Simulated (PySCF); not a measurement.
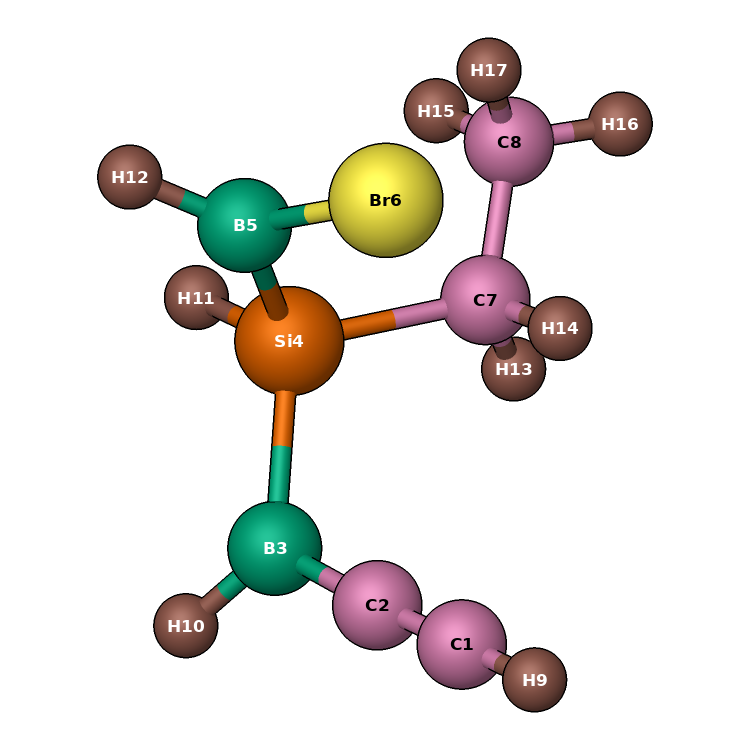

Every bond is drawn as one stick. The geometry was computed by an optimisation with GFN2-xTB. No frequency run is at hand to confirm it as a minimum. Computed with PBE0/pcSseg-1 (PySCF 2.14.0).

**Which bond between heavy atoms has the highest Mayer bond order?**

C1–C2, 2.43, at a length of 1.209 Å.

List the Mayer bond orders of C1–C2, C2–B3, B3–Si4, Si4–B5, Si4–C7, B5–Br6, C7–C8 (bonds between heavy atoms, one of each equivalent set).

```json
{"bond": "C1–C2", "Mayer order": "2.43", "length (Å)": "1.209"}
{"bond": "C2–B3", "Mayer order": "1.11", "length (Å)": "1.490"}
{"bond": "B3–Si4", "Mayer order": "0.93", "length (Å)": "1.974"}
{"bond": "Si4–B5", "Mayer order": "0.92", "length (Å)": "1.976"}
{"bond": "Si4–C7", "Mayer order": "0.92", "length (Å)": "1.928"}
{"bond": "B5–Br6", "Mayer order": "1.19", "length (Å)": "1.870"}
{"bond": "C7–C8", "Mayer order": "1.06", "length (Å)": "1.524"}
```

The geometry is semi-empirical. Around B, Br, Si such bond lengths and angles can be off by a tenth of an ångström or more and by several degrees, and values that hang on the shape move with them.

Cost: the PBE0/pcSseg-1 NMR shielding run behind this (17 atoms in its input) took 46 s of wall time on one thread of Arm Neoverse V2, with a peak memory of 1 GiB. The host was shared with other jobs, which can slow a run.
